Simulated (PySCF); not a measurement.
Excited-state calculation of C5H10O

System: C5H10O, SMILES CC(C)(C)C=O.
Method: TDDFT B3LYP/def2-SVPD, vertical, IEF-PCM chloroform (non-equilibrium linear response), core orbitals frozen in the response (PySCF 2.14.0).

The geometry comes from this level: PBE0-D3(BJ)/def2-SVP. It belongs to a series of runs on one base structure; here: solvent chloroform.

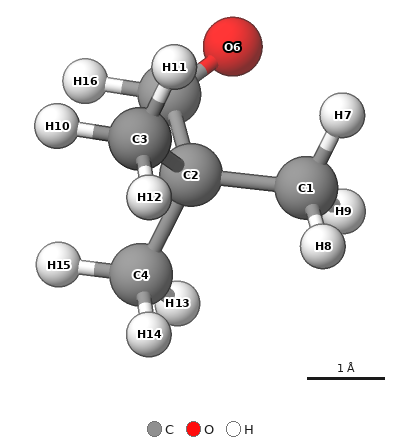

The structure as given in the input (ball-and-stick view, seen at a tilt; atoms are numbered from 1 in the order of the input). Bond lengths as drawn: C–C 1.52 to 1.53 Å, C–H 1.10 to 1.13 Å and C–O 1.20 Å.

### Input file
```
{"job": {"kind": "uv", "xc": "B3LYP", "basis": "def2-SVPD", "solvent": "chloroform", "nstates": 6, "ntriplets": 0}, "charge": 0, "multiplicity": 1}
C     -0.866294     0.846447     0.945306
C     -0.054389     0.002873    -0.028046
C      0.735537    -1.088055     0.703509
C      0.904679     0.871546    -0.850975
C     -0.978007    -0.695957    -1.009393
O     -2.175036    -0.609276    -1.026001
H     -1.575316     0.223932     1.510322
H     -0.203016     1.356901     1.660280
H     -1.453938     1.606965     0.410970
H      1.287656    -1.730141    -0.001731
H      0.072005    -1.730161     1.303076
H      1.470685    -0.630397     1.383649
H      0.366720     1.677892    -1.372808
H      1.655958     1.334136    -0.192051
H      1.444107     0.276231    -1.605459
H     -0.438399    -1.335946    -1.761214
```

The first line tells a small driver script what to run in PySCF; the rest is the geometry in Å.

Hardware: 1 CPU thread, shared host.

Launch command:
```bash
OMP_NUM_THREADS=1 python <driver script> task.json out
```

### What the program printed
```
coarse grid: 12720 points
cycle   1  E = -271.4070905986  dE =  4.629e-01  |g| = 7.935e-01  |ddm| = 7.515e+00
cycle   2  E = -271.0315221221  dE =  3.756e-01  |g| = 1.588e+00  |ddm| = 3.396e+00
cycle   3  E = -271.5328130752  dE = -5.013e-01  |g| = 1.865e-01  |ddm| = 2.478e+00
cycle   4  E = -271.5407660798  dE = -7.953e-03  |g| = 5.674e-02  |ddm| = 4.351e-01
cycle   5  E = -271.5415296417  dE = -7.636e-04  |g| = 1.170e-02  |ddm| = 1.340e-01
cycle   6  E = -271.5415593778  dE = -2.974e-05  |g| = 3.438e-03  |ddm| = 2.812e-02
cycle   7  E = -271.5415618960  dE = -2.518e-06  |g| = 6.605e-04  |ddm| = 7.273e-03
final grid: 120968 points
cycle   8  E = -271.6006097265  dE = -4.137e-05  |g| = 6.849e-03  |ddm| = 2.248e-01
cycle   9  E = -271.6005905612  dE =  1.917e-05  |g| = 1.174e-02  |ddm| = 3.492e-02
cycle  10  E = -271.6006202866  dE = -2.973e-05  |g| = 1.956e-03  |ddm| = 1.854e-02
cycle  11  E = -271.6006210627  dE = -7.760e-07  |g| = 1.499e-04  |ddm| = 2.567e-03
cycle  12  E = -271.6006210668  dE = -4.152e-09  |g| = 7.974e-05  |ddm| = 6.109e-04
cycle  13  E = -271.6006210683  dE = -1.462e-09  |g| = 1.558e-05  |ddm| = 1.888e-04
cycle  14  E = -271.6006210683  dE = -5.298e-11  |g| = 2.973e-06  |ddm| = 5.644e-05
```

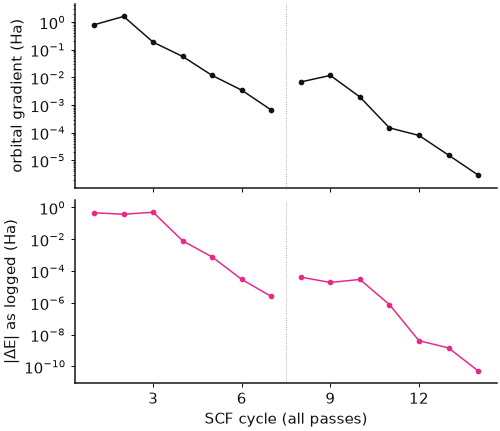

Convergence of the self-consistent field: orbital gradient and size of the energy change against the SCF cycle. The dotted line marks the change from a coarse to the final integration grid. The first 7 cycles use a coarse grid, the final grid takes over at cycle 8, and the field converges after 14 cycles in all.

```
converged SCF energy = -271.6006210683

Static polarisability (au): isotropic 81.121, principal 74.853 80.418 88.092

Singlet excitations
state   eV       nm        f      main configurations
  1   4.3565    284.6   0.00008   H->L 0.99
  2   6.8058    182.2   0.01103   H->L+1 0.95
  3   7.1708    172.9   0.00474   H-2->L 0.98
  4   7.2866    170.2   0.04188   H-1->L 0.96
  5   7.6377    162.3   0.03493   H->L+2 0.61, H->L+3 0.32
  6   7.7097    160.8   0.06773   H->L+3 0.62, H->L+2 0.34
```

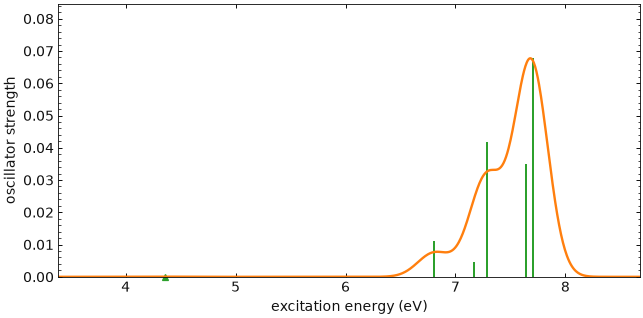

Computed excitations as sticks (degenerate states added up, dark ones marked on the axis), with a Gaussian envelope of 0.35 eV full width at half maximum, scaled to the tallest. Of the 6 states the lowest lies at 4.36 eV (f = 0.000); the strongest line is at 7.71 eV, or 161 nm (f = 0.068).

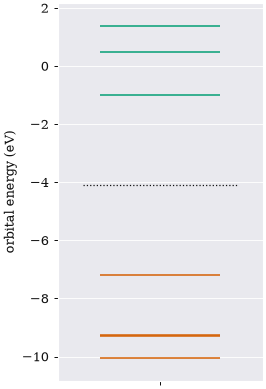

Orbital energies near the frontier; the dotted line parts filled from empty levels, and levels within 0.02 eV of each other stand side by side. Highest filled −7.19 eV, lowest empty −0.98 eV, 6.21 eV apart.

### Results in brief

```tsv
quantity	value
outcome	converged
total energy	−271.600621 hartree
HOMO	−7.19 eV
LUMO	−0.98 eV
dipole moment	3.52 D
mean polarisability	81.12 a.u.
lowest excitation	4.36 eV
wall time	11 s
peak memory	0.9 GiB
```

Hardware: one thread of AMD EPYC 9R45. The machine was shared with other jobs.
